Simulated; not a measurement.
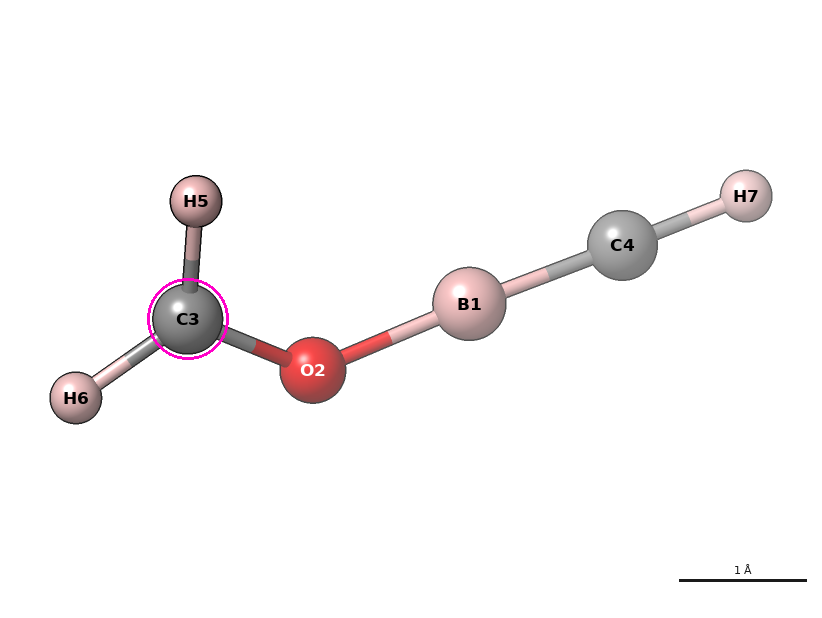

Orthographic view. Atoms fade into the background with distance from the viewer. Computed geometry: PBE0-D4/def2-TZVP optimisation. No frequency run is at hand to confirm it as a minimum.

Which atoms are bonded to the circled atom?

Answer. The circled atom is C3; it is bonded to O2, H5, H6.

Which atom is nearest the viewer?

Answer. H5, 1.0 Å in front of the mean position.

Which two atoms are farthest apart in space?

Answer. H6 and H7, 5.68 Å.

What is the shortest path along bonds from the circled atom to H7?

Answer. C3–O2–B1–C4–H7, 4 bonds; through space the two are 4.70 Å apart.

Timing: the PBE0-D4/def2-TZVP run behind this (7 atoms in its input) needed 23 s of wall time on 2 threads of Intel Xeon Platinum 8259CL. The host was shared with other jobs. The program was a development build.
